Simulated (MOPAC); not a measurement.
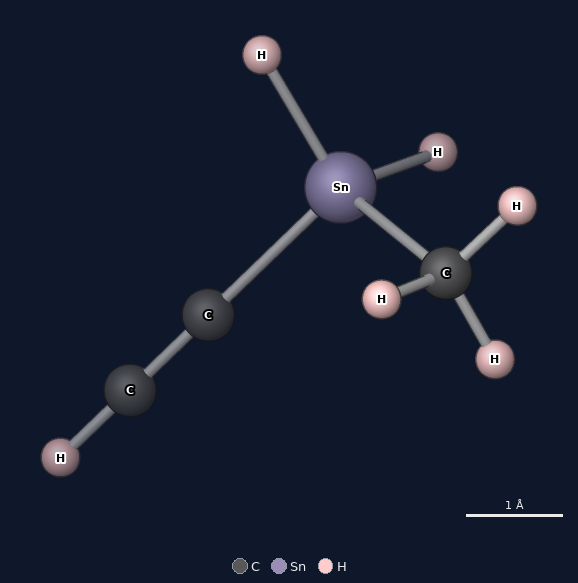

The starting structure (ball-and-stick view, seen at a tilt). Sticks mark near contacts. Bond lengths as drawn: C–C 1.19 Å, C–H 1.06 to 1.09 Å, C–Sn 2.02 to 2.14 Å and H–Sn 1.69 Å.

**Run report: C3H6Sn (charge +1), geometry relaxation (part 1 of 3)**

System: C3H6Sn, charge +1, multiplicity 2.
Method: PM3, unrestricted (MOPAC 23.2.5).

The geometry was optimised with PM3.

The program's output:
```
MOPAC v23.2.5
PM3 CALCULATION RESULTS

 *  PM3        - The PM3 Hamiltonian to be used
 *  DOUBLET    - SPIN STATE DEFINED AS A DOUBLET
 *  UHF        - UNRESTRICTED HARTREE-FOCK CALCULATION
 *
 *
 *
 *                 CHARGE ON SYSTEM = +1
 *
 *
 *
 *  THREADS=1  - MULTI-THREADING NOT USED
 *  CYCLES=    - DO A MAXIMUM OF 300 STEPS
 *  GNORM      - EXIT WHEN GRADIENT NORM DROPS BELOW 0.050
 *  AUX        - OUTPUT AUXILIARY INFORMATION
 *  DISP       - PRINT DISPERSION AND HYDROGEN BOND ENERGIES
PM3 CYCLES=300 CHARGE=1 DISP DOUBLET GNORM=0.05 UHF THREADS=1 AUX(PRECISION=6)
 C3H6Sn, PM3

   ATOM   CHEMICAL          X               Y               Z
  NUMBER   SYMBOL      (ANGSTROMS)     (ANGSTROMS)     (ANGSTROMS)

     1       C          2.48391400  *  -0.09754200  *  -1.24481100  *
     2       C          1.39036700  *   0.22155700  *  -0.88478700  *
     3      Sn         -0.46132700  *   0.76068100  *  -0.27375600  *
     4       C         -1.17874000  *  -0.71296100  *   1.09791000  *
     5       H          3.45849000  *  -0.38163800  *  -1.56651600  *
     6       H         -0.34097700  *   2.27148500  *   0.47051800  *
     7       H         -1.45113100  *   0.84872300  *  -1.63878000  *
     8       H         -1.21216100  *  -1.69323100  *   0.62126300  *
     9       H         -2.18369100  *  -0.45542100  *   1.43509100  *
    10       H         -0.52452200  *  -0.77429400  *   1.96828800  *

          CARTESIAN COORDINATES

    NO.       ATOM           X           Y           Z

     1         C          2.4839     -0.0975     -1.2448
     2         C          1.3904      0.2216     -0.8848
     3        Sn         -0.4613      0.7607     -0.2738
     4         C         -1.1787     -0.7130      1.0979
     5         H          3.4585     -0.3816     -1.5665
     6         H         -0.3410      2.2715      0.4705
     7         H         -1.4511      0.8487     -1.6388
     8         H         -1.2122     -1.6932      0.6213
     9         H         -2.1837     -0.4554      1.4351
    10         H         -0.5245     -0.7743      1.9683

           Empirical Formula: C3 H6 Sn  =    10 atoms

      MOLECULAR POINT GROUP   :   Cs

 DOUBLET STATE CALCULATION

          UHF CALCULATION, NO. OF ALPHA ELECTRONS =   11
                           NO. OF BETA  ELECTRONS =   10

          Geometry optimization using EF

          DIAGONAL MATRIX USED AS START HESSIAN
```

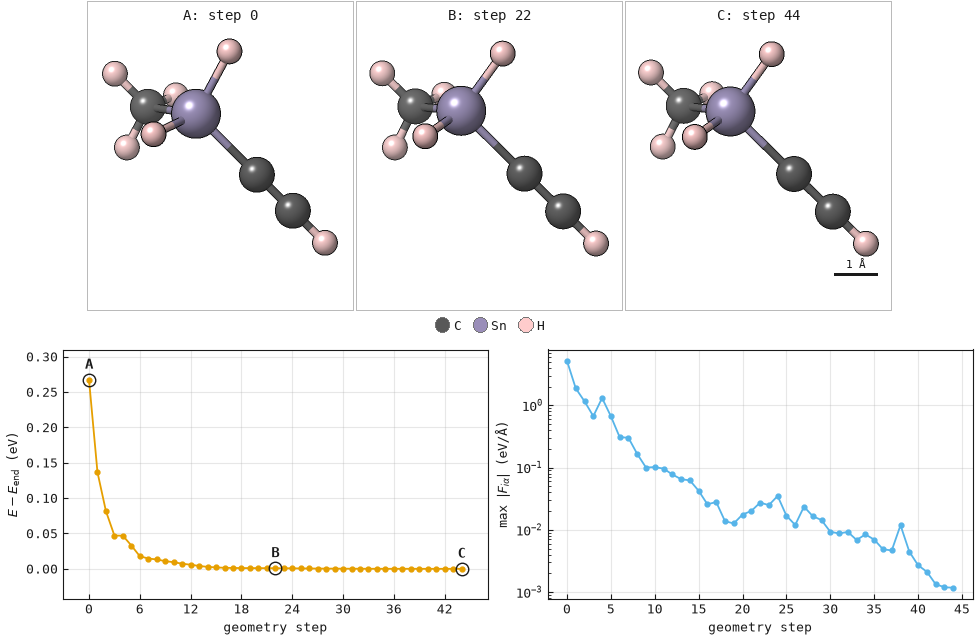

Frames of the relaxation (ball-and-stick view, seen at an oblique angle) above the curves, on which the letters mark them (steps are counted from 0).

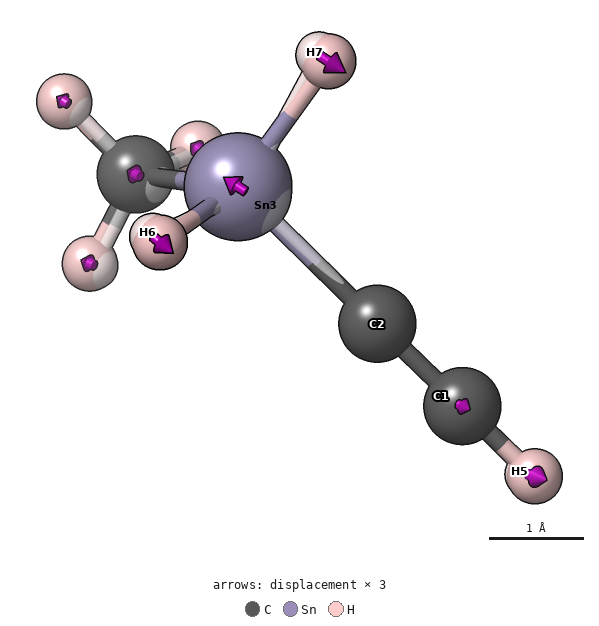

Start (faint) and end (solid) with the displacements as pink arrows, magnified 3 times (ball-and-stick view, seen at an oblique angle). The two geometries are laid on each other by the best rigid fit. The atom that moves furthest after the best rigid fit is H7 (0.12 Å). By element the largest moves are H 0.12 Å, Sn 0.10 Å, C 0.07 Å. Among the contacts that change: C1–C2 1.195 → 1.264 Å, C2–Sn3 2.023 → 2.090 Å, C1–H5 1.065 → 1.078 Å, Sn3–H6 1.688 → 1.696 Å. Among the angles that change: C2–Sn3–H7 107.8° → 100.0°, C2–Sn3–H6 107.8° → 100.9°, C4–Sn3–H6 111.0° → 117.2°. After 44 geometry steps the energy has fallen by 0.267 eV. Largest force component: 5.2 eV/Å at the start, 0.0012 eV/Å at the end. (Atoms are counted from 1 in the order of the input.)

```
 CYCLE:     1 TIME:   0.008 TIME LEFT:  2.00D  GRAD.:   177.885 HEAT:  318.6949
 CYCLE:     2 TIME:   0.000 TIME LEFT:  2.00D  GRAD.:    79.679 HEAT:  315.6780
 CYCLE:     3 TIME:   0.000 TIME LEFT:  2.00D  GRAD.:    32.522 HEAT:  314.4094
 CYCLE:     4 TIME:   0.000 TIME LEFT:  2.00D  GRAD.:    27.119 HEAT:  313.6143
 CYCLE:     5 TIME:   0.008 TIME LEFT:  2.00D  GRAD.:    47.467 HEAT:  313.6106
 CYCLE:     6 TIME:   0.000 TIME LEFT:  2.00D  GRAD.:    31.592 HEAT:  313.2902
 CYCLE:     7 TIME:   0.000 TIME LEFT:  2.00D  GRAD.:    15.135 HEAT:  312.9409
 CYCLE:     8 TIME:   0.000 TIME LEFT:  2.00D  GRAD.:    11.757 HEAT:  312.8667
 CYCLE:     9 TIME:   0.000 TIME LEFT:  2.00D  GRAD.:     8.339 HEAT:  312.8353
 CYCLE:    10 TIME:   0.000 TIME LEFT:  2.00D  GRAD.:     5.023 HEAT:  312.7806
 CYCLE:    11 TIME:   0.000 TIME LEFT:  2.00D  GRAD.:     4.362 HEAT:  312.7470
 CYCLE:    12 TIME:   0.008 TIME LEFT:  2.00D  GRAD.:     5.141 HEAT:  312.6971
 CYCLE:    13 TIME:   0.000 TIME LEFT:  2.00D  GRAD.:     4.590 HEAT:  312.6642
 CYCLE:    14 TIME:   0.000 TIME LEFT:  2.00D  GRAD.:     3.951 HEAT:  312.6241
 CYCLE:    15 TIME:   0.000 TIME LEFT:  2.00D  GRAD.:     3.342 HEAT:  312.5943
 CYCLE:    16 TIME:   0.000 TIME LEFT:  2.00D  GRAD.:     2.312 HEAT:  312.5756
 CYCLE:    17 TIME:   0.000 TIME LEFT:  2.00D  GRAD.:     1.762 HEAT:  312.5643
 CYCLE:    18 TIME:   0.000 TIME LEFT:  2.00D  GRAD.:     1.329 HEAT:  312.5585
 CYCLE:    19 TIME:   0.000 TIME LEFT:  2.00D  GRAD.:     0.776 HEAT:  312.5547
 CYCLE:    20 TIME:   0.008 TIME LEFT:  2.00D  GRAD.:     0.666 HEAT:  312.5535
 CYCLE:    21 TIME:   0.000 TIME LEFT:  2.00D  GRAD.:     0.744 HEAT:  312.5525
 CYCLE:    22 TIME:   0.000 TIME LEFT:  2.00D  GRAD.:     0.927 HEAT:  312.5514
 CYCLE:    23 TIME:   0.000 TIME LEFT:  2.00D  GRAD.:     1.275 HEAT:  312.5492
 CYCLE:    24 TIME:   0.000 TIME LEFT:  2.00D  GRAD.:     1.083 HEAT:  312.5476
 CYCLE:    25 TIME:   0.000 TIME LEFT:  2.00D  GRAD.:     1.654 HEAT:  312.5466
 CYCLE:    26 TIME:   0.000 TIME LEFT:  2.00D  GRAD.:     0.812 HEAT:  312.5426
 CYCLE:    27 TIME:   0.008 TIME LEFT:  2.00D  GRAD.:     0.619 HEAT:  312.5414
 CYCLE:    28 TIME:   0.000 TIME LEFT:  2.00D  GRAD.:     1.129 HEAT:  312.5384
 CYCLE:    29 TIME:   0.000 TIME LEFT:  2.00D  GRAD.:     0.836 HEAT:  312.5371
 CYCLE:    30 TIME:   0.000 TIME LEFT:  2.00D  GRAD.:     0.839 HEAT:  312.5368
 CYCLE:    31 TIME:   0.000 TIME LEFT:  2.00D  GRAD.:     0.447 HEAT:  312.5346
 CYCLE:    32 TIME:   0.000 TIME LEFT:  2.00D  GRAD.:     0.400 HEAT:  312.5340
 CYCLE:    33 TIME:   0.008 TIME LEFT:  2.00D  GRAD.:     0.474 HEAT:  312.5325
 CYCLE:    34 TIME:   0.000 TIME LEFT:  2.00D  GRAD.:     0.367 HEAT:  312.5319
 CYCLE:    35 TIME:   0.000 TIME LEFT:  2.00D  GRAD.:     0.404 HEAT:  312.5315
 CYCLE:    36 TIME:   0.000 TIME LEFT:  2.00D  GRAD.:     0.296 HEAT:  312.5311
 CYCLE:    37 TIME:   0.000 TIME LEFT:  2.00D  GRAD.:     0.240 HEAT:  312.5308
 CYCLE:    38 TIME:   0.000 TIME LEFT:  2.00D  GRAD.:     0.222 HEAT:  312.5306
 CYCLE:    39 TIME:   0.000 TIME LEFT:  2.00D  GRAD.:     0.538 HEAT:  312.5317
 CYCLE:    40 TIME:   0.000 TIME LEFT:  2.00D  GRAD.:     0.189 HEAT:  312.5302
 CYCLE:    41 TIME:   0.008 TIME LEFT:  2.00D  GRAD.:     0.151 HEAT:  312.5301
 CYCLE:    42 TIME:   0.000 TIME LEFT:  2.00D  GRAD.:     0.086 HEAT:  312.5300
 CYCLE:    43 TIME:   0.000 TIME LEFT:  2.00D  GRAD.:     0.066 HEAT:  312.5300
 CYCLE:    44 TIME:   0.000 TIME LEFT:  2.00D  GRAD.:     0.057 HEAT:  312.5300
 CYCLE:    45 TIME:   0.000 TIME LEFT:  2.00D  GRAD.:     0.047 HEAT:  312.5300

     GRADIENT =  0.04704 IS LESS THAN CUTOFF =  0.05000

 -------------------------------------------------------------------------------
 PM3 CYCLES=300 CHARGE=1 DISP DOUBLET GNORM=0.05 UHF THREADS=1 AUX(PRECISION=6)
 C3H6Sn, PM3

     GEOMETRY OPTIMISED USING EIGENVECTOR FOLLOWING (EF).
     SCF FIELD WAS ACHIEVED

                              PM3 CALCULATION

          FINAL HEAT OF FORMATION =        312.53000 KCAL/MOL =    1307.62553 KJ/MOL

          TOTAL ENERGY            =     -11908.08353 KCAL/MOL = ELECTRONIC ENERGY + CORE-CORE REPULSION
          ENERGY OF ATOMS         =      12220.61353 KCAL/MOL
                              SUM =        312.53000 KCAL/MOL
          DISPERSION ENERGY       =          0.00000 KCAL/MOL
                              SUM =        312.53000 KCAL/MOL = FINAL HEAT OF FORMATION

          TOTAL ENERGY            =       -516.38338 EV
          ELECTRONIC ENERGY       =      -1578.55996 EV
          CORE-CORE REPULSION     =       1062.17659 EV
          COSMO AREA              =        134.44 SQUARE ANGSTROMS
          COSMO VOLUME            =        123.47 CUBIC ANGSTROMS

          GRADIENT NORM           =          0.04704          =       0.01487 PER ATOM
          IONIZATION POTENTIAL    =         15.840910 EV
          ALPHA SOMO LUMO (EV)    =        -15.974 -6.194
          BETA  SOMO LUMO (EV)    =        -15.841 -9.838
          NO. OF ALPHA ELECTRONS  =         11
          NO. OF BETA  ELECTRONS  =         10
          MOLECULAR WEIGHT        =        160.7704         POINT GROUP:  Cs

          MOLECULAR DIMENSIONS (Angstroms)

            Atom       Atom       Distance
            H     9    H     5     6.52928
            H     8    H     6     4.00676
            H     7    H    10     3.74753

          SCF CALCULATIONS        =         48

          WALL-CLOCK TIME         =      0.055 SECONDS
          COMPUTATION TIME        =      0.056 SECONDS

   ATOM   CHEMICAL          X               Y               Z
  NUMBER   SYMBOL      (ANGSTROMS)     (ANGSTROMS)     (ANGSTROMS)

     1       C          2.56127025  *  -0.09332773  *  -1.29262128  *
     2       C          1.40406118  *   0.21675102  *  -0.88866656  *
     3      Sn         -0.50851455  *   0.76021119  *  -0.24453249  *
     4       C         -1.20351140  *  -0.72938539  *   1.12039371  *
     5       H          3.54837327  *  -0.35619542  *  -1.63730039  *
     6       H         -0.20745231  *   2.30699578  *   0.38281628  *
     7       H         -1.30493457  *   0.85922586  *  -1.74017306  *
     8       H         -1.24290179  *  -1.70545656  *   0.63600506  *
     9       H         -2.21064983  *  -0.44506980  *   1.43795390  *
    10       H         -0.55316148  *  -0.78003660  *   1.99425899  *

                             CARTESIAN COORDINATES

   1    C        2.561270255    -0.093327733    -1.292621282
   2    C        1.404061179     0.216751017    -0.888666564
   3   Sn       -0.508514550     0.760211186    -0.244532494
   4    C       -1.203511402    -0.729385392     1.120393715
   5    H        3.548373266    -0.356195418    -1.637300388
   6    H       -0.207452310     2.306995776     0.382816277
   7    H       -1.304934574     0.859225860    -1.740173058
   8    H       -1.242901792    -1.705456558     0.636005060
   9    H       -2.210649833    -0.445069795     1.437953898
  10    H       -0.553161479    -0.780036604     1.994258987

           Empirical Formula: C3 H6 Sn  =    10 atoms

      MOLECULAR POINT GROUP   :   Cs

          ALPHA EIGENVALUES
 -37.54619 -33.05582 -25.33817 -22.20956 -19.19658 -19.17070 -18.29574 -18.01676
 -17.65724 -16.57492 -15.97420  -6.19365  -5.83223  -5.41468  -4.87870  -3.62028
  -3.52335  -3.45307  -0.79879   0.18162   0.24176   0.24834

           BETA EIGENVALUES
 -36.28540 -33.06299 -24.85496 -21.94274 -18.90536 -18.50180 -17.62823 -17.48494
 -16.40632 -15.84091  -9.83752  -5.61354  -5.00254  -4.69645  -4.59530  -3.40146
  -3.24046  -3.11072  -0.55103   0.17849   0.23677   0.24478

              NET ATOMIC CHARGES AND DIPOLE CONTRIBUTIONS

  ATOM NO.   TYPE          CHARGE      No. of ELECS.   s-Pop       p-Pop
    1          C           0.194640        3.8054     1.28995     2.51541
    2          C          -0.071942        4.0719     1.45353     2.61841
    3         Sn           0.692872        3.3071     1.12430     2.18283
    4          C          -0.223211        4.2232     1.17579     3.04742
    5          H           0.229882        0.7701     0.77012
    6          H          -0.041849        1.0418     1.04185
    7          H          -0.040752        1.0408     1.04075
    8          H           0.082221        0.9178     0.91778
    9          H           0.095593        0.9044     0.90441
   10          H           0.082546        0.9175     0.91745
 DIPOLE           X         Y         Z       TOTAL
 POINT-CHG.     4.869    -1.537    -1.543     5.334
 HYBRID         1.481    -0.326    -0.577     1.623
 SUM            6.350    -1.863    -2.120     6.949

          ATOMIC ORBITAL ELECTRON POPULATIONS

     Atom    s        px        py        pz
    1  C   1.28995   0.91226   0.88984   0.71331
    2  C   1.45353   0.97136   0.90985   0.73720
    3 Sn   1.12430   0.54616   0.82282   0.81385
    4  C   1.17579   1.04883   0.99508   1.00350
    5  H   0.77012
    6  H   1.04185
    7  H   1.04075
    8  H   0.91778
    9  H   0.90441
   10  H   0.91745

                    (SZ)    =    0.500000
                    (S**2)  =    0.763864

          ATOMIC ORBITAL SPIN POPULATIONS

    Atom   Total    s     px     py     pz
         Atomic
    1  C  0.5766  0.029  0.094  0.136  0.317
    2  C  0.4041  0.021  0.070  0.071  0.242
    3 Sn -0.1283 -0.033 -0.034 -0.031 -0.031
    4  C -0.0058 -0.001 -0.001 -0.002 -0.002
    5  H -0.0393 -0.039
    6  H  0.0898  0.090
    7  H  0.1041  0.104
    8  H -0.0003 -0.000
    9  H -0.0009 -0.001
   10  H -0.0001 -0.000

 *                    *
 * JOB ENDED NORMALLY *
 *                    *

 TOTAL JOB TIME:             0.06 SECONDS

 == MOPAC DONE ==
```

Trajectory as extended XYZ (Å, eV, eV/Å), 45 frames, from step=0 to step=44:
```
10
Properties=species:S:1:pos:R:3:forces:R:3 step=0 energy=13.81992
C     2.4839   -0.0975   -1.2448    4.5717  -1.3437  -1.4975
C     1.3904    0.2216   -0.8848   -5.1728   1.6457   1.6101
Sn   -0.4613    0.7607   -0.2738    0.1990  -1.0708   0.6232
C    -1.1787   -0.7130    1.0979    0.1069   0.0010  -0.0620
H     3.4585   -0.3816   -1.5665    0.4278  -0.1272  -0.1391
H    -0.3410    2.2715    0.4705    0.0512   0.5703  -0.0437
H    -1.4511    0.8487   -1.6388   -0.1739   0.2829  -0.4708
H    -1.2122   -1.6932    0.6213    0.0005  -0.0598  -0.0535
H    -2.1837   -0.4554    1.4351   -0.0685   0.0852  -0.0227
H    -0.5245   -0.7743    1.9683    0.0580   0.0164   0.0560
10
Properties=species:S:1:pos:R:3:forces:R:3 step=1 energy=13.68909
C     2.5127   -0.1068   -1.2565   -1.8699   0.5616   0.6473
C     1.3580    0.2344   -0.8722    1.4660  -0.3323  -0.5786
Sn   -0.4602    0.7580   -0.2729   -1.3085  -0.0216   0.6867
C    -1.1789   -0.7107    1.0964    0.1517  -0.2976   0.1356
H     3.4612   -0.3825   -1.5674    1.4789  -0.4401  -0.4949
H    -0.3406    2.2762    0.4696    0.1217   0.2384  -0.0683
H    -1.4521    0.8512   -1.6431    0.0346   0.1200  -0.2429
H    -1.2124   -1.6930    0.6206   -0.0178   0.0169  -0.0286
H    -2.1844   -0.4540    1.4344   -0.0511   0.1184  -0.0552
H    -0.5245   -0.7735    1.9685   -0.0057   0.0362  -0.0012
10
Properties=species:S:1:pos:R:3:forces:R:3 step=2 energy=13.63408
C     2.5092   -0.1064   -1.2470    0.3663  -0.0995  -0.2251
C     1.3621    0.2371   -0.8800    0.3868  -0.0221  -0.1278
Sn   -0.4648    0.7563   -0.2669   -1.1565   0.0853   0.2929
C    -1.1740   -0.7122    1.0944   -0.0968  -0.1755   0.1793
H     3.4865   -0.3965   -1.5909    0.0854  -0.0291   0.0246
H    -0.3372    2.2878    0.4611    0.0965   0.1401  -0.1101
H    -1.4507    0.8567   -1.6650    0.1994   0.0987   0.0348
H    -1.2122   -1.6916    0.6175   -0.0062  -0.0495  -0.0338
H    -2.1848   -0.4479    1.4283    0.0990   0.0464  -0.0790
H    -0.5239   -0.7703    1.9677    0.0260   0.0052   0.0441
```
